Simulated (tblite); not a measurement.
## Run report: C5H4F2N2O, molecular dynamics (part 1 of 2)

C5H4F2N2O, SMILES FC(F)Oc1ccnnc1, computed with GFN2-xTB Langevin dynamics, gas phase (tblite 0.8.0).

It belongs to a series of runs on one base structure; here: H on C replaced by OCHF2.

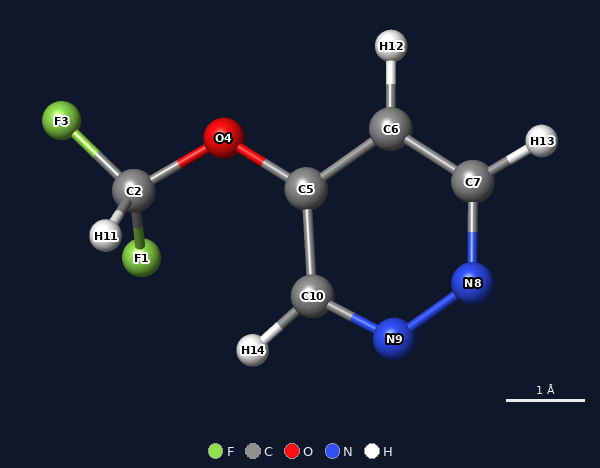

Fig. 1: The input geometry (ball-and-stick view, seen at a tilt; atoms are numbered from 1 in the order of the input).

## Input
```
{"job": {"kind": "md", "xc": "GFN2-xTB", "basis": "xTB", "temperature": 600, "steps": 2000, "every": 50}, "charge": 0, "multiplicity": 1}
F      2.814825    -0.493532     0.138813
C      2.191243     0.500162    -0.537619
F      3.062618     1.509338    -0.618939
O      1.103634     0.958345     0.128484
C     -0.043313     0.201739     0.142932
C     -1.194158     0.793338     0.643866
C     -2.344803     0.013968     0.642652
N     -2.369314    -1.226530     0.190976
N     -1.290538    -1.778009    -0.259319
C     -0.146574    -1.122793    -0.292791
H      1.980971     0.127989    -1.559077
H     -1.176219     1.806864     1.008946
H     -3.284526     0.397300     1.012538
H      0.695476    -1.688655    -0.663626
```

The first line tells a small driver script what to run in tblite; the rest is the geometry in Å.

Command:
```bash
OMP_NUM_THREADS=1 python <driver script> task.json out
```

## What the program printed
```
t/fs     T/K      E/eV
    0.0   464.8   -873.08177
   25.0   365.4   -872.56950
   50.0   444.5   -872.62171
   75.0   304.1   -872.23685
  100.0   405.0   -872.36271
  125.0   376.3   -872.26270
  150.0   417.8   -872.23599
  175.0   505.8   -872.24359
  200.0   457.1   -872.00026
  225.0   552.0   -872.16458
  250.0   627.4   -872.48637
  275.0   364.9   -872.07049
  300.0   635.8   -872.21580
  325.0   598.4   -871.97368
  350.0   694.9   -871.83242
  375.0   637.0   -871.98209
  400.0   491.1   -871.74631
  425.0   800.6   -871.99428
  450.0   691.3   -871.47637
  475.0   721.9   -871.70356
  500.0   744.8   -872.23142
  525.0   403.8   -871.90731
  550.0   460.1   -872.13785
  575.0   611.8   -872.47244
  600.0   642.2   -872.12686
  625.0   387.7   -871.73975
  650.0   682.8   -872.23994
  675.0   468.7   -872.04337
  700.0   687.0   -872.25448
  725.0   565.3   -872.28045
  750.0   442.4   -872.06600
  775.0   609.3   -872.36767
  800.0   676.5   -872.26343
  825.0   462.8   -871.89466
  850.0   552.5   -872.17513
  875.0   508.9   -872.33629
  900.0   567.8   -872.21361
  925.0   733.3   -872.56606
  950.0   517.9   -872.02252
  975.0   655.5   -872.22040
 1000.0   457.6   -871.93022
```

## Trajectory as extended XYZ (Å, eV, eV/Å), 33 of the 41 frames kept, from step=0 to step=40
```
14
Properties=species:S:1:pos:R:3:forces:R:3 step=0 time_fs=0.0 energy=-873.08177 temperature=464.8
F     2.8148   -0.4935    0.1388   -0.0040   0.0037  -0.0016
C     2.1912    0.5002   -0.5376    0.0049  -0.0016  -0.0008
F     3.0626    1.5093   -0.6189    0.0022  -0.0056  -0.0026
O     1.1036    0.9583    0.1285    0.0014  -0.0004  -0.0016
C    -0.0433    0.2017    0.1429    0.0023   0.0031   0.0026
C    -1.1942    0.7933    0.6439    0.0004   0.0028  -0.0027
C    -2.3448    0.0140    0.6427   -0.0002  -0.0026   0.0012
N    -2.3693   -1.2265    0.1910   -0.0073  -0.0024   0.0016
N    -1.2905   -1.7780   -0.2593   -0.0018   0.0044   0.0012
C    -0.1466   -1.1228   -0.2928    0.0013   0.0005   0.0027
H     1.9810    0.1280   -1.5591    0.0009   0.0016   0.0067
H    -1.1762    1.8069    1.0089   -0.0012   0.0031   0.0000
H    -3.2845    0.3973    1.0125   -0.0005  -0.0075  -0.0009
H     0.6955   -1.6887   -0.6636    0.0014   0.0007  -0.0058
14
Properties=species:S:1:pos:R:3:forces:R:3 step=1 time_fs=25.0 energy=-872.56950 temperature=365.4
F     2.7564   -0.4831    0.0957    0.6029  -0.3248   0.1227
C     2.1625    0.5846   -0.4817   -1.2033  -2.4425  -2.4748
F     3.0383    1.5050   -0.6724    1.2780   1.6483   0.4998
O     1.1254    0.9572    0.2428   -1.9340   0.0709   0.8118
C    -0.0580    0.1492    0.2445    0.2087   2.3963  -0.2767
C    -1.2373    0.7903    0.6256   -1.2207   0.7967   1.3687
C    -2.4229    0.0048    0.7012    1.6389   0.1990  -0.6481
N    -2.4417   -1.2296    0.1825   -1.0876   1.0920   0.7565
N    -1.4170   -1.7109   -0.3597    1.8391  -0.1775  -0.3451
C    -0.2237   -1.0759   -0.3214   -0.7707  -1.2992  -0.3020
H     1.8812    0.2515   -1.5735    0.0368   0.0436   1.2264
H    -1.2659    1.8734    0.9724    0.2176  -1.5801  -0.5038
H    -3.3438    0.3864    1.0957   -0.1129   0.0737   0.0155
H     0.5747   -1.6067   -0.7748    0.5073  -0.4964  -0.2509
14
Properties=species:S:1:pos:R:3:forces:R:3 step=2 time_fs=50.0 energy=-872.62171 temperature=444.5
F     2.7029   -0.4945   -0.0028   -0.0846  -0.5140   0.1660
C     2.0114    0.5289   -0.5350    0.0849  -0.1648  -1.4900
F     2.9062    1.5050   -0.6345    0.2498   0.6688   0.0411
O     0.9970    0.9425    0.2314   -0.9720  -0.5618  -0.3444
C    -0.2191    0.2118    0.1375    1.1206   1.3827   2.2270
C    -1.2678    0.8242    0.8765   -1.1240  -1.7102  -1.6318
C    -2.4754    0.0922    0.7569    0.5481   0.1952   0.1290
N    -2.5554   -1.0891    0.1372   -0.2523   0.6635   0.2406
N    -1.5301   -1.6911   -0.2917    2.0896  -0.0337  -0.1150
C    -0.2869   -1.1118   -0.2436   -1.1855  -0.9090  -0.1590
H     1.7346    0.2515   -1.6222    0.0655   0.0326   1.1498
H    -1.1988    1.7721    1.3764    0.1919  -0.0547  -0.1183
H    -3.4335    0.3780    1.1772    0.3048   0.2773   0.1018
H     0.5991   -1.7636   -0.4322   -1.0370   0.7282  -0.1967
14
Properties=species:S:1:pos:R:3:forces:R:3 step=4 time_fs=100.0 energy=-872.36271 temperature=405.0
F     2.7252   -0.4748   -0.1832   -0.6076   0.8822  -0.1913
C     1.8959    0.5580   -0.6152    2.1563   0.6383  -0.5823
F     2.7218    1.7102   -0.6990   -0.9980  -1.4585   0.5724
O     0.9282    0.8317    0.2673    0.2634  -0.5862  -0.6867
C    -0.2416    0.0740    0.3538    1.4108   1.6202   1.0896
C    -1.2254    0.7247    1.0393   -0.4917   1.5723   0.2115
C    -2.4622    0.1471    0.8488   -1.3544  -0.0888   1.0226
N    -2.6478   -1.0409    0.3457    0.4328  -0.9193  -1.2175
N    -1.6271   -1.7427   -0.1214   -1.7133  -0.1535   1.1112
C    -0.4475   -1.2317   -0.0259    0.3709   1.0190  -1.0104
H     1.7554    0.3554   -1.7178   -0.8016  -0.1385   0.8792
H    -1.0622    1.7111    1.5224   -0.1857  -0.8450  -0.5339
H    -3.3969    0.6134    1.1675    0.3382   0.0042   0.0882
H     0.3773   -1.6528   -0.4903    1.1799  -1.5464  -0.7524
14
Properties=species:S:1:pos:R:3:forces:R:3 step=5 time_fs=125.0 energy=-872.26270 temperature=376.3
F     2.7319   -0.4717   -0.2928   -0.6306   0.3678  -0.4560
C     1.7905    0.5731   -0.6046    2.9481  -1.2468   0.9849
F     2.5751    1.6052   -0.7762    0.7636   1.3548  -0.1418
O     1.0651    0.7622    0.4707   -1.8331  -0.9977  -0.5868
C    -0.1215   -0.0035    0.4416    0.0768   0.3291   0.2287
C    -1.1845    0.6403    0.9759   -1.4358   1.9566   1.6995
C    -2.4543    0.0513    1.0964    0.1725  -0.9380  -1.9562
N    -2.6965   -1.0410    0.3794    1.8033  -0.6965   0.7544
N    -1.6207   -1.7421   -0.0317   -2.7400   0.0889  -0.3573
C    -0.4227   -1.3089   -0.0305    2.2625   0.3872   0.7944
H     1.4489    0.3177   -1.5805   -1.2233  -0.5069  -0.7094
H    -1.0927    1.6732    1.3594    0.2295  -0.6957  -0.1220
H    -3.3274    0.4813    1.5472    0.0748   0.3096   0.1656
H     0.3867   -2.0272   -0.2218   -0.4684   0.2878  -0.2979
14
Properties=species:S:1:pos:R:3:forces:R:3 step=6 time_fs=150.0 energy=-872.23599 temperature=417.8
F     2.7962   -0.5609   -0.4345    0.3613   0.2651   0.7122
C     1.8605    0.4014   -0.6034   -0.2852  -0.2904  -0.4273
F     2.4224    1.5721   -0.8714    1.1976   0.8400   0.5745
O     1.0482    0.6030    0.4486    0.3635   0.3312   0.8473
C    -0.1509   -0.0189    0.6698   -0.7929   0.4923  -0.5971
C    -1.2470    0.7182    1.1943    0.6713  -2.9780  -1.4123
C    -2.4521    0.0442    1.1561   -0.3900  -1.8554  -0.1440
N    -2.6081   -1.1703    0.5516   -1.2851   2.5482   0.4447
N    -1.6326   -1.6784   -0.0836   -1.5151  -1.9981   0.4706
C    -0.4404   -1.2770    0.1152    2.9483   0.6647  -0.6008
H     1.4804    0.1700   -1.5780   -1.5766  -0.8053  -0.8256
H    -1.3043    1.7023    1.4374    0.6449   2.4211   0.7405
H    -3.3341    0.5058    1.5843   -0.0050  -0.3136  -0.0905
H     0.3389   -1.9202   -0.3458   -0.3370   0.6783   0.3079
14
Properties=species:S:1:pos:R:3:forces:R:3 step=8 time_fs=200.0 energy=-872.00026 temperature=457.1
F     2.7535   -0.6896   -0.4992   -1.3443   1.6218  -0.4641
C     1.7441    0.3829   -0.6583    1.7678  -1.4789   1.8618
F     2.4237    1.4594   -1.0399   -0.0331  -0.0330   0.8366
O     1.1372    0.4873    0.5966   -0.4321  -0.8084  -2.4610
C    -0.0994   -0.2253    0.6831    0.4121   0.3534   0.8366
C    -1.0210    0.3851    1.5481   -0.5838   2.4209  -1.1658
C    -2.3830    0.0169    1.2945    1.1436  -0.7417   0.6246
N    -2.6079   -1.1405    0.6732   -0.7471   0.4844  -0.2275
N    -1.7078   -1.8914    0.1260    0.8501   0.9492   0.6024
C    -0.4465   -1.4541    0.0677    0.5152  -0.1619  -0.0275
H     1.1957    0.1007   -1.5447   -0.8790  -0.4970   0.0222
H    -0.6813    1.4284    2.0096   -0.8786  -2.4207  -0.6784
H    -3.2902    0.5734    1.6384    1.1253  -0.6428  -0.1856
H     0.3002   -2.1270   -0.4405   -0.9160   0.9548   0.4256
14
Properties=species:S:1:pos:R:3:forces:R:3 step=9 time_fs=225.0 energy=-872.16458 temperature=552.0
F     2.7204   -0.7079   -0.5887   -0.0484  -0.0270   0.1169
C     1.6972    0.2093   -0.7482    2.0889  -0.1416   0.2749
F     2.3373    1.3637   -0.9914   -0.1161   0.1538  -0.1315
O     1.0667    0.3778    0.4404    1.7733  -0.4522  -1.7818
C     0.0205   -0.4372    0.6881   -0.2059   0.1647  -0.8268
C    -0.8737    0.2870    1.3902   -3.7650   0.0711   1.3799
C    -2.2531   -0.0878    1.3578    0.6979   0.8545   0.2420
N    -2.6467   -1.1419    0.6190    0.8053   1.2276   1.2459
N    -1.7236   -1.8786    0.1304    0.4095  -0.7974  -0.7468
C    -0.4173   -1.6049    0.0970   -1.0557  -0.3945  -0.0077
H     1.2818   -0.1330   -1.7175   -1.0188   0.2601   0.6230
H    -0.4996    1.1913    1.8230   -0.2826   0.3138   0.2925
H    -2.9735    0.6194    1.8541    0.5014  -1.1798  -0.6713
H     0.1674   -2.3154   -0.4564    0.2163  -0.0531  -0.0092
14
Properties=species:S:1:pos:R:3:forces:R:3 step=10 time_fs=250.0 energy=-872.48637 temperature=627.4
F     2.7499   -0.9213   -0.7590    1.0079   0.2693   0.4560
C     1.8258    0.0359   -0.7530   -1.4584   0.0108   0.3601
F     2.3148    1.2733   -0.9848    0.4278  -0.7731  -0.0054
O     1.1570    0.1109    0.4529    1.7694   0.8633  -0.1723
C    -0.0987   -0.3528    0.6141    0.5812  -0.9792  -0.5779
C    -0.9899    0.3806    1.3627   -1.8069  -1.8546  -0.2945
C    -2.2886   -0.1229    1.4094    1.3896  -1.8422  -2.1492
N    -2.5941   -1.2461    0.6855   -1.7372   1.6431   1.5549
N    -1.7476   -1.9700    0.1184    1.5014  -0.0041  -0.0830
C    -0.4544   -1.5822    0.0970   -1.6618  -0.5391  -0.4188
H     1.1900   -0.2743   -1.5911   -0.6080   0.4090  -0.3137
H    -0.6964    1.1534    1.9587    0.7344   2.0551   1.0110
H    -3.1105    0.3505    1.8368   -0.9187   0.5698   0.7653
H     0.1248   -2.3253   -0.4061    0.7793   0.1719  -0.1326
14
Properties=species:S:1:pos:R:3:forces:R:3 step=11 time_fs=275.0 energy=-872.07049 temperature=364.9
F     2.7660   -0.9279   -0.9664   -0.3958  -1.0523   0.3134
C     1.7599   -0.0496   -0.7734    0.1025  -0.9282   1.3059
F     2.4109    1.0598   -1.0492   -0.4748   1.5903  -0.0044
O     1.2855   -0.0808    0.5336   -0.3901   0.9420  -0.2869
C    -0.0942   -0.3220    0.7035    0.2541  -1.9638  -1.2881
C    -1.0907    0.3796    1.3454   -0.6623   1.7373   0.2053
C    -2.3845   -0.1364    1.4019   -1.0657  -2.1007  -0.8357
N    -2.7281   -1.3180    0.8185    0.4178   1.6797   0.5984
N    -1.8191   -1.9524    0.1587   -0.7618   0.2832   0.5070
C    -0.5819   -1.5206    0.1071    0.8012  -2.0769  -0.3498
H     0.9383   -0.2736   -1.4535   -0.0587   0.1296  -0.6377
H    -1.1059    1.4190    1.6976    1.0132  -0.4800   0.0847
H    -3.2635    0.3314    1.8712    0.8806   0.0270  -0.1292
H    -0.0621   -2.4388   -0.3667    0.3399   2.2129   0.5173
14
Properties=species:S:1:pos:R:3:forces:R:3 step=12 time_fs=300.0 energy=-872.21580 temperature=635.8
F     2.6213   -1.0763   -1.0028   -0.4690   0.4762   0.6099
C     1.7545   -0.0451   -0.7597   -0.4152  -0.7282   0.8765
F     2.4664    1.0580   -1.1360   -1.1091  -0.7967   0.9394
O     1.2135   -0.0572    0.5615    0.7474   0.2805  -1.3382
C    -0.1489   -0.4331    0.6663    1.6070  -0.0907  -1.4568
C    -1.0215    0.4351    1.2556    0.0816   1.0289   1.8432
C    -2.3074   -0.0592    1.4447   -1.3787  -1.8485   0.3979
N    -2.7060   -1.2350    0.9205    0.8760   0.3500   0.0517
N    -1.8859   -1.9803    0.1868   -1.4152   1.4020   1.1148
C    -0.6388   -1.6206    0.0647   -0.2366   0.6227  -0.2399
H     0.8656   -0.2411   -1.3706    0.2231   0.4498  -0.9622
H    -0.6920    1.3823    1.7786   -0.2996  -1.1645  -0.9123
H    -3.0613    0.3212    2.1831    0.8023   0.1311  -1.1484
H    -0.1758   -2.2553   -0.6645    0.9859  -0.1127   0.2244
14
Properties=species:S:1:pos:R:3:forces:R:3 step=14 time_fs=350.0 energy=-871.83242 temperature=694.9
F     2.5112   -1.3270   -0.9562   -0.6796   0.8364  -0.2855
C     1.7312   -0.1776   -0.9478    0.9938  -0.2969   0.9902
F     2.5939    0.8531   -1.1277   -0.4531  -0.6183  -0.5091
O     1.1839    0.0299    0.2420   -1.1618   0.1093   2.5510
C    -0.1388   -0.3552    0.6137    1.2129   1.4660   0.2538
C    -0.7866    0.4014    1.6374    0.8981  -1.1168  -2.5324
C    -2.0869   -0.0964    1.7423   -0.7607  -1.2266  -0.2015
N    -2.6230   -1.1599    1.1312    1.3369  -1.0094  -1.0675
N    -1.9233   -1.9734    0.1903   -0.6322   4.5358   3.1716
C    -0.7512   -1.4266   -0.0391    1.2091  -2.6733  -1.7214
H     0.9017   -0.2380   -1.6132   -0.0494  -0.1367  -1.9606
H    -0.3360    1.3286    2.0383   -0.5078  -1.0622  -0.0595
H    -2.7495    0.3914    2.4395   -0.3608  -0.0970  -0.0152
H    -0.1222   -2.0534   -0.8186   -1.0455   1.2895   1.3861
14
Properties=species:S:1:pos:R:3:forces:R:3 step=15 time_fs=375.0 energy=-871.98209 temperature=637.0
F     2.4538   -1.4003   -0.9958   -0.5281   0.2268  -0.0075
C     1.7974   -0.1803   -1.0037   -2.5481  -2.4839   0.4366
F     2.6848    0.6669   -1.2836    2.0293   2.2463  -1.0341
O     1.2669    0.1204    0.1824   -1.8564   0.1271   2.6802
C    -0.0815   -0.3048    0.5161    1.9108   3.2232   2.3496
C    -0.8366    0.2059    1.6437    4.0597   1.5511  -0.7893
C    -2.0518   -0.2814    2.0055    0.2229  -0.0212   2.1445
N    -2.5678   -1.2727    1.3487    0.5195  -0.9726  -2.4858
N    -1.8940   -1.6633    0.2723   -2.7765  -1.1466   1.2012
C    -0.7229   -1.2557   -0.1277   -1.5221  -2.5144  -1.7061
H     0.9211   -0.2304   -1.6889    0.7646  -0.1546  -0.9328
H    -0.2808    0.9453    2.2513   -0.5947  -0.3486  -0.3439
H    -2.4370   -0.0540    3.0321   -0.0727   0.0912  -1.2397
H    -0.4019   -1.8810   -0.9461    0.3919   0.1762  -0.2729
14
Properties=species:S:1:pos:R:3:forces:R:3 step=16 time_fs=400.0 energy=-871.74631 temperature=491.1
F     2.3751   -1.4315   -0.9383    0.0948   0.5513   0.0729
C     1.8346   -0.1892   -0.9591   -1.7551   0.0527  -0.4388
F     2.7310    0.6797   -1.4554   -0.1260  -0.3970   0.8266
O     1.2910    0.1691    0.2515   -0.5715  -0.4298  -0.1066
C    -0.0403   -0.2815    0.5599    2.4819   1.3091   0.6549
C    -0.5650    0.2786    1.7401    2.5191  -0.9299  -2.9611
C    -1.6048   -0.4474    2.0915   -4.8825   0.7432   1.8575
N    -2.3630   -1.2755    1.3862   -0.6879  -0.8139   1.2107
N    -1.9792   -1.6497    0.2415   -0.5386   0.0361   0.4268
C    -0.8199   -1.1882   -0.1083    1.2074   0.2925  -1.1786
H     0.9566   -0.1834   -1.6511    0.5677  -0.3178  -0.5547
H    -0.1484    1.1220    2.1681    0.6359   1.0733   0.9693
H    -2.2579    0.0254    2.8039   -0.0472  -0.3689   1.3071
H    -0.6279   -1.4609   -1.0813    1.1019  -0.8012  -2.0859
14
Properties=species:S:1:pos:R:3:forces:R:3 step=18 time_fs=450.0 energy=-871.47637 temperature=691.3
F     2.2740   -1.3709   -0.8409    0.0416   0.9089  -0.7919
C     1.8364   -0.1216   -1.0776   -0.4874   2.2211  -2.0255
F     2.9151    0.8151   -1.4008   -1.4667  -2.1363   0.9516
O     1.2234    0.3946   -0.0044   -0.0546   0.1460   1.2704
C     0.1725   -0.2337    0.7020    1.2475   0.1546  -3.9058
C    -0.0694    0.0080    1.9601   -1.7292   0.4799   4.3728
C    -1.3062   -0.5957    2.3682   -0.1410   0.6909   2.3100
N    -2.2205   -1.2332    1.7136    0.9047  -1.6397  -2.1393
N    -1.9297   -1.6299    0.4265    3.1739   3.9559   1.8996
C    -0.7509   -1.0138    0.0183   -2.6742  -2.7513  -2.0839
H     1.1407    0.0792   -2.0497    1.4198  -1.3306   1.3930
H     0.4308    0.6438    2.7188   -0.0387  -0.6646  -0.9452
H    -1.5483   -0.5065    3.4578    0.0035   0.1685  -0.9439
H    -0.5425   -1.1767   -1.0569   -0.1992  -0.2033   0.6382
14
Properties=species:S:1:pos:R:3:forces:R:3 step=19 time_fs=475.0 energy=-871.70356 temperature=721.9
F     2.3431   -1.2493   -0.8544   -1.0158  -0.4490  -0.2636
C     1.8202   -0.0055   -1.0673   -2.2885  -1.2325  -1.6693
F     2.8786    0.6648   -1.2876    2.0262   2.3276  -0.2319
O     1.1556    0.4453    0.0105    1.2394   1.1229   0.4427
C     0.1504   -0.2394    0.5923    0.5519  -0.8516  -0.2412
C     0.0149   -0.1767    1.9445   -1.4084   0.4940   1.5676
C    -1.1218   -0.5959    2.6639   -1.0758  -0.2216  -2.3248
N    -2.0248   -1.2480    1.9199    0.5076   0.0721  -2.6024
N    -1.8073   -1.5060    0.5767    1.5470   0.4836   2.0349
C    -0.6763   -1.0850   -0.0865   -3.2408  -1.6668   0.7121
H     1.1553    0.1112   -2.0737    1.0654  -0.9450   1.6261
H     0.6803    0.3904    2.4730    1.8486   1.4061   1.1367
H    -1.4672   -0.2158    3.6580    0.8106  -0.9397  -0.9363
H    -0.4999   -1.4539   -1.1133   -0.5675   0.3998   0.7495
14
Properties=species:S:1:pos:R:3:forces:R:3 step=20 time_fs=500.0 energy=-872.23142 temperature=744.8
F     2.1532   -1.3214   -0.8646   -0.0746   0.8966  -0.0905
C     1.8404    0.0023   -1.0203   -1.4659   0.2087  -0.7002
F     2.9275    0.7150   -1.1771    1.0430   0.0715  -0.1174
O     1.2047    0.5267    0.0822    0.3116  -1.3078  -0.9778
C     0.2255   -0.2563    0.6379   -1.9941   0.2376   0.1305
C     0.0881    0.0155    1.9933    0.0664  -1.2775   0.7798
C    -0.9737   -0.6236    2.6324   -0.9661  -1.1682   0.1282
N    -1.9636   -1.2672    2.0303    0.7963  -0.6127  -2.8093
N    -1.8748   -1.5515    0.7179    2.0395   1.9325   0.6761
C    -0.8026   -1.0816    0.0082   -0.4288   0.4940   2.8062
H     1.2255    0.1403   -1.9831    0.4742  -0.5163   0.8413
H     0.8952    0.4693    2.5799   -0.5446   0.0807  -0.4953
H    -1.1308   -0.9010    3.6639    0.6045   1.1843   0.5809
H    -0.7810   -1.3785   -1.0029    0.1386  -0.2233  -0.7524
```

The tblite run behind this (14 atoms in its input) took 39 s on one thread of Intel Xeon at 2.5 GHz, with a peak memory of 0.18 GiB. The host was shared with other jobs, which can slow a run.
